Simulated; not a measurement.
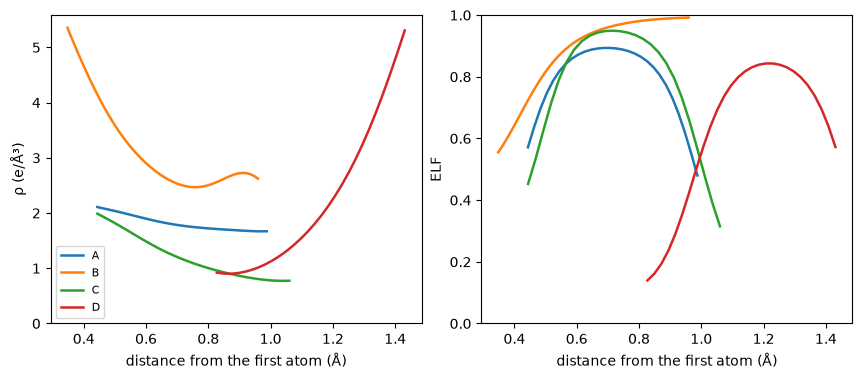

*CH$_{3}$GaOS (SMILES [OH][GaH][CH]=S). Electron density and ELF along straight lines between neighbouring atoms. The curves leave out the atomic cores.*

Geometry: PBE0-D4/def2-TZVP.

The calculation used RKS PBE0-D4/def2-TZVPP.

```csv
atom,x (Å),y (Å),z (Å)
O,-1.0741,1.2010,-1.0165
Ga,0.0201,0.5688,0.2489
C,0.4159,-1.3513,0.0356
S,1.3597,-2.1224,1.0910
H,-1.2879,2.1328,-0.9384
H,0.5721,1.4837,1.3821
H,-0.0059,-1.9124,-0.8026
```

Which curve belongs to which contact (C–Ga, C–S, Ga–O and O–H)? The first atom named is at distance zero.

Curve A: C–S (1.61 Å): ρ at the midpoint is about 1.7 e/Å³; the ELF peaks at about 0.90 between the atoms (localised, covalent bonding). Curve B: O–H (0.96 Å): ρ is about 3.8 e/Å³ halfway; the ELF climbs to about 1 towards the hydrogen, as it does in any bond to H; an ordinary covalent bond to hydrogen. Curve C: C–Ga (1.97 Å): ρ is about 0.79 e/Å³ halfway; the ELF peaks at about 0.95 in the valence shell of C, 0.7 Å from its nucleus, and is about 0.55 at the midpoint. Curve D: Ga–O (1.79 Å): the density is about 0.91 e/Å³ at the midpoint; the ELF peaks at about 0.85 in the valence shell of O, 0.6 Å from its nucleus, and is about 0.25 at the midpoint.

Cost: the PBE0-D4/def2-TZVPP single point behind this (7 atoms in its input) needed 3.7 s of wall time on 2 threads of Intel Xeon Platinum 8488C. Launch command: `dft run in.yaml --threads 2 --pin off --events-out ev --progress --plain --max-ram 4352MiB`. The host was shared with other jobs. The program was a development build.
